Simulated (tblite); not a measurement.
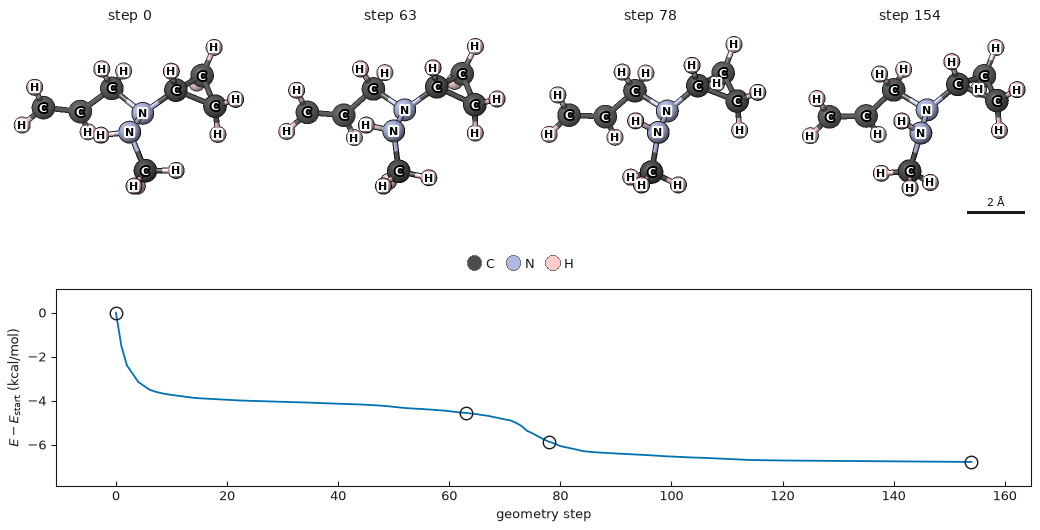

Frames of a relaxation of C₇H₁₄N₂, marked on the history of the run. A ball-and-stick model, seen at a tilt.

These are results of GFN2-xTB geometry optimisation, gas phase (tblite), not measurements. 

What happens along the run?

The atom that moves furthest after the best rigid fit is an H atom (1.50 Å). Largest moves by element: H 1.50 Å, C 0.65 Å, N 0.39 Å. Near-neighbour distances that change, for instance: N–N 1.467 → 1.414 Å, C–N 1.484 → 1.435 Å, C–N 1.498 → 1.461 Å, C–C 1.355 → 1.320 Å. Among the angles between lasting bonds that change: N–N–C 107.5° → 113.3°, C–N–N 109.5° → 114.7°, C–N–H 106.2° → 110.6°. Among other motions, torsion angles change about N–N by about 55°. After 154 geometry steps the energy has fallen by 6.78 kcal/mol. From step 0 to 63: an H atom moves most (0.49 Å), energy −4.56 kcal/mol. From step 63 to 78: H atoms move most (0.65 Å), energy −1.31 kcal/mol. From step 78 to 154: an H atom moves most (0.54 Å), energy −0.92 kcal/mol.

The GFN2-xTB geometry optimisation behind this (23 atoms in its input) took 1.3 s of wall time on one thread of Arm Neoverse V1, with a peak memory of 0.18 GiB. The host was shared, so the time is rough.
